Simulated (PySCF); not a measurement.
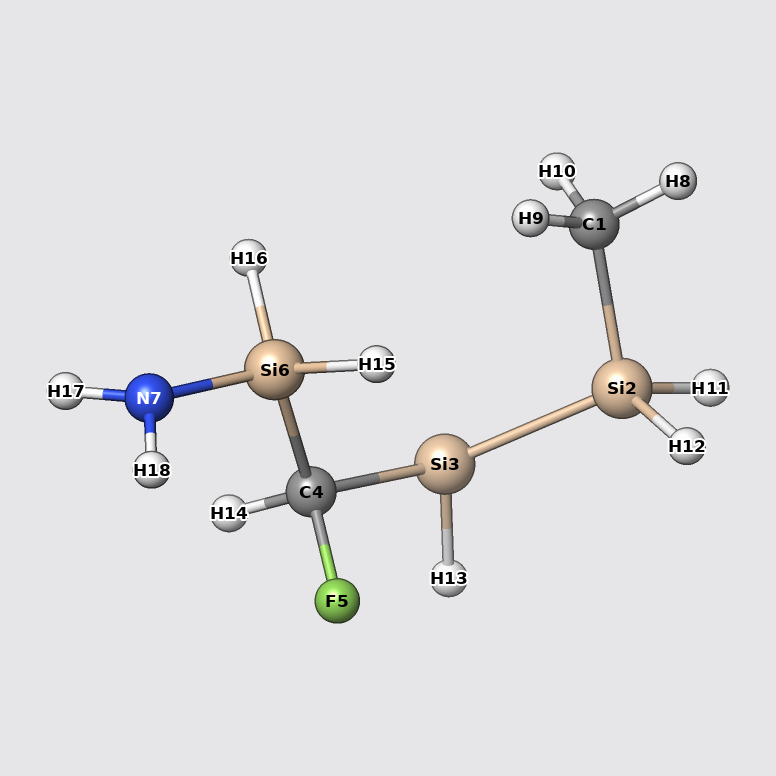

State: neutral, doublet. Computed geometry: GFN2-xTB optimisation. No frequency run is at hand to confirm it as a minimum. Level of theory: UKS B3LYP, pcH-1 on C F H N Si, non-relativistic (PySCF 2.14.0). Fermi-contact and spin-dipolar terms alone, no spin-orbit part.

Question. Which nucleus has the largest dipolar (anisotropic) hyperfine coupling?

Answer. 29Si at Si3: principal values −173.6, 85.8, 87.8 MHz.

List the isotropic and dipolar parts for the nuclei with the largest dipolar parts, one of each equivalent set.

| atom | isotope | a_iso (MHz) | dipolar part (MHz) |
| --- | --- | --- | --- |
| Si3 | 29Si | −324.8 | −173.6, 85.8, 87.8 |
| F5 | 19F | 189.1 | −81.4, −71.3, 152.7 |
| H13 | 1H | 4.3 | −9.7, 1.6, 8.1 |
| Si2 | 29Si | −31.9 | −8.4, 2.3, 6.1 |
| H14 | 1H | 0.8 | −4.3, −1.7, 6.0 |
| C4 | 13C | 30.1 | −2.8, −1.9, 4.7 |
| H11 | 1H | −3.9 | −2.6, −1.2, 3.9 |
| H10 | 1H | 0.0 | −2.2, −1.4, 3.5 |

The geometry is semi-empirical. Around Si such bond lengths and angles can be off by a tenth of an ångström or more and by several degrees, and values that hang on the shape move with them.

Timing: the PySCF run behind this (18 atoms in its input) took 2.1 min (wall time) on one thread of Arm Neoverse V1, with a peak memory of 1.1 GiB. The host was shared with other jobs, which can slow a run.
